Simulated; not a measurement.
## How many bands does the GW gap of Zr2CO2 (MXene monolayer) need?

Aim: see how the G0W0 gap of Zr2CO2 (MXene monolayer) on PBE moves with empty bands and screening cutoff, and what each rung costs.

Calculated with an electronic-structure code; G0W0 on PBE, plane waves, PAW; PAW set soft_1.

## (1) The starting structure

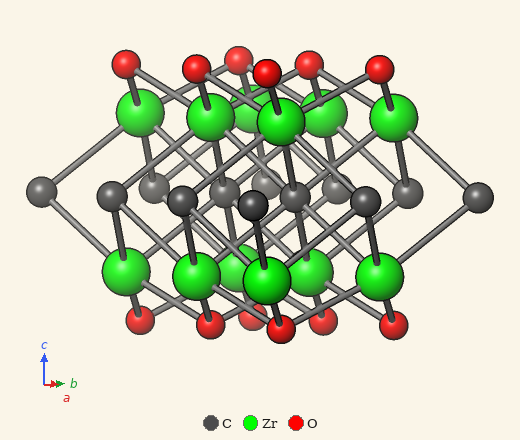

The cell as given, from the side, with the c axis up (carbon dark grey, zirconium green, oxygen red). 3×2×1 cells are drawn. Some periodic images of atoms are drawn too.

The cell holds 5 atoms: 1 C, 2 Zr and 2 O. Cell: a = 3.307 Å, b = 3.307 Å, c = 32.500 Å, α = 90.0°, β = 90.0°, γ = 120.0°. It derives from C1O2Zr2. Vacuum lies along c.

The structure was relaxed with PBE. The runs that relaxed it are not among those shown. The Coulomb interaction is cut off across the vacuum.

## (2) 74 empty bands, screening to 22.5 eV

G0W0 replaces the xc potential by the self-energy, built once from these orbitals. Only a window of levels is corrected, while the sums run over the empty bands that the input names. This step takes PAW set soft_1 files.

input.yaml

```yaml
crystal:
  lattice:
    - [3.3074556946, 0.0, 0.0]
    - [-1.6537278473, 2.8643406534, 0.0]
    - [0.0, 0.0, 32.5]
  atoms:
    - { symbol: C, position: [0.0, 0.0, 0.5] }
    - { symbol: Zr, position: [0.3333333333, 0.6666666667, 0.5430209187] }
    - { symbol: Zr, position: [0.6666666667, 0.3333333333, 0.4569790813] }
    - { symbol: O, position: [0.6666666667, 0.3333333333, 0.5712810253] }
    - { symbol: O, position: [0.3333333333, 0.6666666667, 0.4287189747] }
  periodic: [true, true, false]
kpoints:
  mp_grid: { grid: [9, 9, 1] }
hamiltonian:
  xc: pbe
  pseudopotentials: { kind: paw, paw: { folder: soft_1 } }
scf:
  occupations: { method: fixed }
gw:
  n_empty_bands: 74
  ecut_chi: 22.5
  qp_bands: [v2, c2]
  qp_kpoints: band_edges
  screening: { model: contour_deformation }
```

Command:

```bash
> dft run input.yaml --threads 3 --pin off --max-ram 92160MiB --backend cuda --events-out ev --progress --plain --runs-dir out --devices 1 --max-vram 13GiB
```

Numbers of over 12 decimals in the logs are rounded to 6 here.

What it wrote:

```text
GPUs: using 1 of 1 available (devices: 1).
Engine: dft, x86_64-unknown-linux-gnu
Pseudopotentials: kind: paw
Pseudopotential: C, paw, valence charge 4, recommended cutoff 420 eV (normal), soft_1/C.paw
Pseudopotential: Zr, paw, valence charge 12, recommended cutoff 420 eV (normal), soft_1/Zr.paw
Pseudopotential: O, paw, valence charge 6, recommended cutoff 420 eV (normal), soft_1/O.paw
Functional definition: PBE
  parameter kappa = 0.804
  parameter beta = 0.066725
  exchange = pbe_x(kappa = kappa, mu = beta*pi^2/3)
  correlation = pbe_c(beta = beta)
device memory: the entry about to start is reckoned to put 1.7 GiB on a device that reports 45.3 GiB free (of which the cap on the GPU budget leaves the run 13.0 GiB)
GPU FFT provider: cuFFT
GPU libraries: cuBLAS 13.8.2, cuFFT 12.4.0, cuSOLVER 12.3.4
Crystal: 5 atoms, lattice volume = 307.895 Å³
Basis set: ecut = 420 eV, 6121 PW (Γ)
Bands: 25, of which v1, the nominal top of the filled ones, is band 20 counted from 1 (19 counted from 0)
Symmetry: 12 space group operations
Space group: P-3m1 (ITA 164), of the structure as read, at distance tolerance 6.8e-5 Å
k-points: 12 of 81
Non-local potential: C, projectors of the file, l = 0: 2, l = 1: 2, l = 2: 1
Non-local potential: Zr, projectors of the file, l = 0: 3, l = 1: 2, l = 2: 2, l = 3: 1
Non-local potential: O, projectors of the file, l = 0: 2, l = 1: 2, l = 2: 1
PAW form: soft (Blöchl's): semilocal exchange-correlation on the pseudo side does not see the compensation charge
PAW one-centre angular grid: C, 110 points (default); XC on 64 Gauss nodes
PAW one-centre angular grid: Zr, 590 points (default); XC on 64 Gauss nodes
PAW one-centre angular grid: O, 110 points (default); XC on 64 Gauss nodes
Initial density: superposition of atomic densities (neutral atoms: chi_scale 0, normalization atom)
Initial wavefunctions: pseudopotential atomic-orbital guess
GPU buffer pool allocated for 129600 grid points (all kernels)
GPU transforms: local potential and band sums: pruned to the plane-wave sphere, on 24×24×225
Functional: x = pbe(κ = 0.804, μ = 0.219515), c = pbe(β = 0.066725)
SCF iter   1: F=—  HF=-9766.284261 eV  |F-HF|=—  |Δ(HF+E_count)|=         —  Δρ=7.96e-2  dr2=2.53e1  ethr=3.10e-3  ⟨swp⟩=7.3  Hψ=1786  notcnv=0  defer=33
preconditioner: auto → Resta (q_TF=auto, 1.942 Å⁻¹)  ε∞=1.5  [insulator: Δε(μ)=3.139 eV  Ē_g=17.362 eV  n_scr=20 (ndim 8)  ℏωp=12.7 eV  f_vac=0.744  ε∞_Penn≈1.5  vacuum switching on, ρ_ref=2.2e-2 e/Å³]
SCF iter   2: F=—  HF=-9761.513684 eV  |F-HF|=—  |Δ(HF+E_count)|=    4.77e0  Δρ=5.69e-2  dr2=8.47e0  ethr=3.10e-3  ⟨swp⟩=5.6  Hψ=1117  notcnv=0  defer=32
SCF iter   3: F=—  HF=-9759.771369 eV  |F-HF|=—  |Δ(HF+E_count)|=    1.74e0  Δρ=1.26e-2  dr2=4.79e-1  ethr=3.10e-3  ⟨swp⟩=3.8  Hψ=855  notcnv=0  defer=27
SCF iter   4: F=—  HF=-9759.773665 eV  |F-HF|=—  |Δ(HF+E_count)|=   2.30e-3  Δρ=1.03e-2  dr2=4.34e-1  ethr=1.20e-3  ⟨swp⟩=3.3  Hψ=632  notcnv=0  defer=33
SCF iter   5: F=—  HF=-9759.708325 eV  |F-HF|=—  |Δ(HF+E_count)|=   6.53e-2  Δρ=2.49e-3  dr2=2.05e-2  ethr=1.09e-3  ⟨swp⟩=2.4  Hψ=489  notcnv=0  defer=35
SCF iter   6: F=—  HF=-9759.705705 eV  |F-HF|=—  |Δ(HF+E_count)|=   2.62e-3  Δρ=7.22e-4  dr2=1.15e-3  ethr=5.12e-5  ⟨swp⟩=3.2  Hψ=622  notcnv=0  defer=35
SCF iter   7: F=—  HF=-9759.705935 eV  |F-HF|=—  |Δ(HF+E_count)|=   2.30e-4  Δρ=5.38e-4  dr2=6.12e-4  ethr=2.88e-6  ⟨swp⟩=3.4  Hψ=740  notcnv=0  defer=35
SCF iter   8: F=—  HF=-9759.705801 eV  |F-HF|=—  |Δ(HF+E_count)|=   1.34e-4  Δρ=2.51e-4  dr2=1.31e-4  ethr=1.53e-6  ⟨swp⟩=2.8  Hψ=459  notcnv=0  defer=36
SCF iter   9: F=—  HF=-9759.705775 eV  |F-HF|=—  |Δ(HF+E_count)|=   2.55e-5  Δρ=2.51e-5  dr2=1.12e-6  ethr=3.27e-7  ⟨swp⟩=3.3  Hψ=625  notcnv=0  defer=34
SCF iter  10: F=-9759.705775 eV  HF=-9759.705775 eV  |F-HF|=1.30e-8  |Δ(HF+E_count)|=   1.59e-7  Δρ=4.16e-6  dr2=3.01e-8  ethr=2.50e-10  ⟨swp⟩=15.8  Hψ=2315  notcnv=0
SCF 1 converged in 10 iterations: F = -9759.705775 eV  dr2 = 3.01e-8
  greatest PAW one-centre occupation: 0.997 electrons in one spin orbital (limit 2), on the Zr atom at site 2 (counted from 0), in its partial waves of l = 0
device memory: the entry about to start is reckoned to put 1.8 GiB (of the 2.0 GiB reckoned in all, the device holds 0.1 GiB already) on a device that reports 40.9 GiB free (of which the cap on the GPU budget leaves the run 12.9 GiB)
NSCF: frozen V_eff on 12 k-points, pencils in batches of 32, up to order 100
the band table was solved once the SCF had ended and its energy, with any forces and stress, was formed, with the checks that follow a solve (2110 applications of the Hamiltonian). They found nothing against the state; the energy, forces and stress were not computed again (output.eigenvalues in the input reference)
device memory: the entry about to start is reckoned to put 4.0 GiB on a device that reports 38.7 GiB free (of which the cap on the GPU budget leaves the run 13.0 GiB)
NSCF: frozen V_eff on 12 k-points
G₀W₀ screening: q 1/12
[... further progress lines ...]
device memory: the entry about to start is reckoned to put 0.9 GiB on a device that reports 37.0 GiB free (of which the cap on the GPU budget leaves the run 13.0 GiB)
NSCF: frozen V_eff on 1 k-points
SCF converged after 10 iterations
Free energy (F): -9759.705775 eV
Harris-Foulkes:  -9759.705775 eV  (|F-HF|=1.30e-8)
Internal energy: -9759.705775 eV  (E = F + TS)
E sigma→0 (E₀):  -9759.705775 eV
Fermi energy:    -5.326940 eV
--- Per-component energies (eV) ---
  E_band       = -882.969847
  E_kinetic    = 1055.591780
  E_local      = -95565.590744  (includes V_loc(G=0)·N_el)
  E_nonlocal   = 272.457671
  E_hartree    = 47122.360245
  E_xc         = -502.239749
  E_vxc        = -609.604913  (∫ρ·V_xc dr)
  E_paw        = -6351.155172  (= ΣΔE_a)
  E_vpaw       = -280.550287  (= ΣTr[D̂ρ^β])
  E_aug_tail   = 0.001500  (compensation charges beyond the density's cutoff)
  E_ewald      = 44208.868693
  E_smearing   = -0.000000  (= −TS)
  E_closure    = 0.000000  (closes the sum)
  Σ components = -9759.705775   (vs F -9759.705775, Δ=0.00e0)
--- Band table (eV; the first three rows and the last of 12) ---
  k-point 0: bands = [... 16 lower, -9.4662, -6.5058, -5.3269, -5.3269, -3.4959, -3.4959, -3.0643, -2.0937, ... 1 higher]
  k-point 1: bands = [... 16 lower, -9.2880, -6.3370, -6.1587, -5.7305, -3.5926, -2.9916, -2.8345, -2.0124, ... 1 higher]
  k-point 2: bands = [... 16 lower, -9.0461, -7.3838, -6.2988, -6.2389, -3.9681, -2.3840, -2.2692, -1.5287, ... 1 higher]
  k-point 11: bands = [... 16 lower, -8.9722, -7.5934, -7.5581, -7.5581, -3.2032, -2.2917, -2.2917, -1.4838, ... 1 higher]
--- G₀W₀: contour deformation, 7 samples at zero and on the imaginary axis and 3 off it, 81 q-points, 74 empty bands' worth ---
  eigenvalues of the whole cell's RPA ε∞ on this k-mesh (on a slab, of 1 + 4πα/V) = 1.1673, 3.4387, 3.4387; static W/v taken at q = 0 is 0.500629
  bands read: the sum over 94 bands ends inside a degenerate multiplet in 1 slot, whose members it reads at an even weight; the widest, k=0: bands 94 to 95 (counted from 1) at 1/2 each
  gw.qp_kpoints: band_edges: 9 of 12 stored k-points solved, in 1 pass; an edge of the gap read off the rows below is read off those points alone
    valence top: of the k-points left out ik 5 came nearest to being solved in a further pass, in band 20 (counted from 1, as in the quasiparticle table): it holds the edge there only if its correction is more favourable than any solved in that band by at least 0.816 eV; those differ by 0.344 eV
    conduction bottom: of the k-points left out ik 5 came nearest to being solved in a further pass, in band 21 (counted from 1, as in the quasiparticle table): it holds the edge there only if its correction is more favourable than any solved in that band by at least 0.655 eV; those differ by 0.337 eV
  `?` marks the rows in doubt; gw_qp.tsv's column doubts and the gw_qp event give each row's grounds
    ik  band        ε_KS         Σx   Σc(E_QP)       V_xc       Z   E_QP_lin       E_QP  E_QP is
     0    19     -5.3269   -18.5300     2.1630   -16.8017  0.7547    -4.8965    -4.8923  root
     0    20     -5.3269   -18.5300     2.1630   -16.8017  0.7547    -4.8965    -4.8923  root
     0    21     -3.4959   -11.0897    -4.0802   -16.6745  0.7531    -1.8636    -1.9913  root ?
     0    22     -3.4959   -11.0897    -4.0802   -16.6745  0.7531    -1.8636    -1.9913  root ?
     1    19     -6.1587   -18.2312     2.3087   -16.2163  0.7442    -5.8672    -5.8648  root
     1    20     -5.7305   -17.9304     1.9910   -16.3841  0.7509    -5.2903    -5.2857  root
     1    21     -3.5926   -11.1486    -3.8734   -16.4155  0.7533    -2.0965    -2.1991  root ?
     1    22     -2.9916   -11.5488    -4.0991   -17.1329  0.7432    -1.3675    -1.5066  root ?
     2    19     -6.2988   -20.0014     2.9615   -17.1547  0.7408    -6.1845    -6.1841  root
     2    20     -6.2389   -17.7376     2.1516   -16.0026  0.7435    -5.8274    -5.8224  root
     2    21     -3.9681   -11.5921    -3.5039   -16.4012  0.7560    -2.5830    -2.6630  root
     2    22     -2.3840   -11.2838    -4.6297   -17.4650  0.7313    -0.6717    -0.8326  root ?
     3    19     -6.6521   -19.4486     2.9454   -16.6659  0.7354    -6.4904    -6.4894  root
     3    20     -6.4191   -18.0596     2.3815   -16.0539  0.7431    -6.0465    -6.0434  root
     3    21     -4.1897   -12.1618    -3.1847   -16.5643  0.7563    -2.9101    -2.9719  root
     3    22     -2.0626   -10.8804    -4.7156   -17.0944  0.7200    -0.4653    -0.5642  root
     4    19     -6.6799   -19.6973     3.0655   -16.7693  0.7353    -6.5432    -6.5425  root
     4    20     -6.3684   -18.5546     2.5447   -16.3431  0.7430    -6.0381    -6.0353  root
     4    21     -4.3402   -12.4011    -3.0307   -16.5995  0.7570    -3.1187    -3.1725  root
     4    22     -2.1542   -10.9281    -4.7367   -17.1480  0.7140    -0.5847    -0.6710  root
     6    19     -6.7958   -17.7399     2.3432   -15.7396  0.7341    -6.4565    -6.4529  root
     6    20     -6.4757   -20.0046     3.0304   -17.1085  0.7391    -6.3420    -6.3415  root
     6    21     -3.7959   -11.5514    -3.6241   -16.5190  0.7527    -2.3606    -2.4524  root
     6    22     -2.4157   -11.5436    -4.2185   -17.2322  0.7329    -0.8241    -0.9456  root ?
     7    19     -6.8626   -18.4578     2.6346   -16.0893  0.7342    -6.5982    -6.5965  root
     7    20     -6.7437   -19.6920     3.0417   -16.7947  0.7347    -6.5999    -6.5993  root
     7    21     -3.8970   -11.9935    -3.3640   -16.6309  0.7525    -2.5456    -2.6236  root
     7    22     -2.0950   -10.9132    -4.7561   -17.1791  0.7227    -0.4664    -0.5852  root ?
     8    19     -6.8186   -18.7367     2.6990   -16.2813  0.7341    -6.5766    -6.5751  root
     8    20     -6.7432   -20.0818     3.1607   -17.0243  0.7351    -6.6401    -6.6399  root
     8    21     -3.9527   -12.1605    -3.2685   -16.6806  0.7528    -2.6276    -2.7011  root
     8    22     -2.1630   -10.8428    -4.7323   -17.0737  0.7239    -0.5518    -0.6643  root ?
    10    19     -7.4281   -19.3899     3.1136   -16.4129  0.7175    -7.2923    -7.2915  root
    10    20     -7.0999   -19.9026     3.1978   -16.8057  0.7282    -6.9994    -6.9990  root
    10    21     -3.3952   -11.4726    -3.9382   -16.7913  0.7470    -1.9032    -2.0146  root ?
    10    22     -2.2970   -10.7786    -4.5936   -16.8686  0.7303    -0.6685    -0.8007  root ?
```

Elapsed: 28 s, on 1 × NVIDIA H100 80GB HBM3 (shared by 6 runs) with 3 threads of AMD EPYC 7R13 (Zen 3), shared host; peak memory 1.2 GiB.

Numbers from this step:

```yaml
bands_summed: 94
plane_waves_in_the_screening_matrix: 91
q_points_in_the_mesh: 81
g0w0_gap_on_the_mesh: 1.720 eV
k_of_the_valence_top: 0, 0, 0
k_of_the_conduction_bottom: 0, 0.4444, 0
starting_gap_on_the_mesh: 0.9867 eV
z_at_the_valence_top: 0.7547
z_at_the_conduction_bottom: 0.7570
least_direct_g0w0_gap_on_the_computed_points: 2.863 eV
```

The gap on the mesh goes from 0.99 eV to 1.72 eV, a correction of +0.73 eV. Between the two edge states, bare exchange in place of the xc potential would open the gap by 5.93 eV, and correlation takes back 5.19 eV.

## (3) 211 empty bands, screening to 45 eV

Another rung: the empty bands reach about as high as the screening cutoff, so the two stay in balance.

input.yaml, as its differences from that of step 2:

```diff
@@ -20,4 +20,4 @@
 gw:
-  n_empty_bands: 74
-  ecut_chi: 22.5
+  n_empty_bands: 211
+  ecut_chi: 45.0
   qp_bands: [v2, c2]
```

What it wrote:

```text
GPUs: using 1 of 1 available (devices: 1).
[...]
GPU FFT provider: cuFFT
GPU libraries: cuBLAS 13.8.2, cuFFT 12.4.0, cuSOLVER 12.3.4
Crystal: 5 atoms, lattice volume = 307.895 Å³
Basis set: ecut = 420 eV, 6121 PW (Γ)
Bands: 25, of which v1, the nominal top of the filled ones, is band 20 counted from 1 (19 counted from 0)
Symmetry: 12 space group operations
[...]
k-points: 12 of 81
[...]
GPU buffer pool allocated for 129600 grid points (all kernels)
[...]
SCF iter   1: F=—  HF=-9766.284261 eV  |F-HF|=—  |Δ(HF+E_count)|=         —  Δρ=7.96e-2  dr2=2.53e1  ethr=3.10e-3  ⟨swp⟩=7.3  Hψ=1786  notcnv=0  defer=33
[...]
SCF iter  10: F=-9759.705775 eV  HF=-9759.705775 eV  |F-HF|=1.30e-8  |Δ(HF+E_count)|=   1.59e-7  Δρ=4.16e-6  dr2=3.01e-8  ethr=2.50e-10  ⟨swp⟩=15.8  Hψ=2315  notcnv=0
SCF 1 converged in 10 iterations: F = -9759.705775 eV  dr2 = 3.01e-8
[...]
NSCF: frozen V_eff on 12 k-points, pencils in batches of 32, up to order 100
[...]
NSCF: frozen V_eff on 12 k-points
G₀W₀ screening: q 1/12
[... further progress lines ...]
[...]
SCF converged after 10 iterations
Free energy (F): -9759.705775 eV
[...]
Internal energy: -9759.705775 eV  (E = F + TS)
E sigma→0 (E₀):  -9759.705775 eV
Fermi energy:    -5.326940 eV
[...]
--- Band table (eV; the first three rows and the last of 12) ---
  k-point 0: bands = [... 16 lower, -9.4662, -6.5058, -5.3269, -5.3269, -3.4959, -3.4959, -3.0643, -2.0937, ... 1 higher]
  k-point 1: bands = [... 16 lower, -9.2880, -6.3370, -6.1587, -5.7305, -3.5926, -2.9916, -2.8345, -2.0124, ... 1 higher]
  k-point 2: bands = [... 16 lower, -9.0461, -7.3838, -6.2988, -6.2389, -3.9681, -2.3840, -2.2692, -1.5287, ... 1 higher]
  k-point 11: bands = [... 16 lower, -8.9722, -7.5934, -7.5581, -7.5581, -3.2032, -2.2917, -2.2917, -1.4838, ... 1 higher]
[...]
0    19     -5.3269   -18.5300     1.9090   -16.8017  0.7382    -5.1471    -5.1463  root
     0    20     -5.3269   -18.5300     1.9090   -16.8017  0.7382    -5.1471    -5.1463  root
     0    21     -3.4959   -11.0897    -4.4761   -16.6745  0.7456    -2.3335    -2.3872  root
     0    22     -3.4959   -11.0897    -4.4761   -16.6745  0.7456    -2.3335    -2.3872  root
     1    19     -6.1587   -18.2312     2.0685   -16.2163  0.7300    -6.1052    -6.1050  root
     1    20     -5.7305   -17.9304     1.6972   -16.3841  0.7364    -5.5801    -5.5795  root
     1    21     -3.5926   -11.1486    -4.2199   -16.4155  0.7448    -2.4985    -2.5456  root
     1    22     -2.9916   -11.5488    -4.4603   -17.1329  0.7345    -1.8042    -1.8678  root
[...]
10    19     -7.4281   -19.3899     2.9361   -16.4129  0.7036    -7.4692    -7.4690  root
    10    20     -7.0999   -19.9026     3.0268   -16.8057  0.7147    -7.1702    -7.1700  root
    10    21     -3.3952   -11.4726    -4.2405   -16.7913  0.7377    -2.2610    -2.3170  root
    10    22     -2.2970   -10.7786    -4.9662   -16.8686  0.7224    -1.1094    -1.1732  root
```

Wall time 46 s (1 × NVIDIA H100 80GB HBM3 (shared by 6 runs) with 3 threads); peak memory 1.5 GiB.

Numbers from this step:

```yaml
bands_summed: 231
plane_waves_in_the_screening_matrix: 197
q_points_in_the_mesh: 81
g0w0_gap_on_the_mesh: 1.751 eV
k_of_the_valence_top: 0, 0, 0
k_of_the_conduction_bottom: 0, 0.4444, 0
starting_gap_on_the_mesh: 0.9867 eV
z_at_the_valence_top: 0.7382
z_at_the_conduction_bottom: 0.7461
least_direct_g0w0_gap_on_the_computed_points: 2.759 eV
```

Against the run with 9×9×1 mesh, 74 empty bands, screening to 22.5 eV, PAW set soft_1 files, the gap moves by +0.03 eV.

## (4) 454 empty bands, screening to 75 eV

input.yaml, as its differences from that of step 3:

```diff
@@ -19,5 +19,6 @@
   occupations: { method: fixed }
+  convergence: { dr2_threshold: 1.0e-10 }
 gw:
-  n_empty_bands: 211
-  ecut_chi: 45.0
+  n_empty_bands: 454
+  ecut_chi: 75.0
   qp_bands: [v2, c2]
```

What it wrote:

```text
GPUs: using 1 of 1 available (devices: 1).
[...]
GPU FFT provider: cuFFT
GPU libraries: cuBLAS 13.8.2, cuFFT 12.4.0, cuSOLVER 12.3.4
Crystal: 5 atoms, lattice volume = 307.895 Å³
Basis set: ecut = 420 eV, 6121 PW (Γ)
Bands: 25, of which v1, the nominal top of the filled ones, is band 20 counted from 1 (19 counted from 0)
Symmetry: 12 space group operations
[...]
k-points: 12 of 81
[...]
1    22     -2.9917   -11.5488    -4.6883   -17.1329  0.7297    -2.0593    -2.0959  root
[...]
10    19     -7.4282   -19.3900     2.7361   -16.4129  0.6972    -7.6714    -7.6692  root
    10    20     -7.1000   -19.9027     2.8184   -16.8058  0.7089    -7.3813    -7.3786  root
    10    21     -3.3954   -11.4726    -4.4421   -16.7913  0.7329    -2.4849    -2.5187  root
    10    22     -2.2971   -10.7786    -5.1826   -16.8686  0.7181    -1.3501    -1.3898  root
[key lines of the parts left out:]
SCF converged after 14 iterations
Free energy (F): -9759.705775 eV
Fermi energy:    -5.327064 eV
```

The job ended after 81 s (1 × NVIDIA H100 80GB HBM3 (shared by 6 runs) with 3 threads; peak memory 2.3 GiB).

Numbers from this step:

```yaml
bands_summed: 474
plane_waves_in_the_screening_matrix: 459
g0w0_gap_on_the_mesh: 1.859 eV
k_of_the_valence_top: 0, 0, 0
k_of_the_conduction_bottom: 0, 0.4444, 0
starting_gap_on_the_mesh: 0.9867 eV
least_direct_g0w0_gap_on_the_computed_points: 2.806 eV
```

Against the run with 9×9×1 mesh, 211 empty bands, screening to 45 eV, PAW set soft_1 files, the gap moves by +0.11 eV.

(Continued in part 2 of 2.)

[Paths, hosts, dates, memory and timing lines, banners, echoed tables and standing remarks are left out of the program output.]

[Logs are printed without paths, hosts, clocks, repeated set-up lines and the standing remarks that a program may print on its own settings, such as how far it seeks lower states.]

[Runs of the session that timed out or met a known fault of the program may be left out.]

[Cells called generated may have been cut or substituted from an entry of the Crystallography Open Database or the Materials Project.]

[Hosts, paths, dates, database ids (printed as entryN), source tags and the programs' standing remarks are cut or masked in the printed files.]
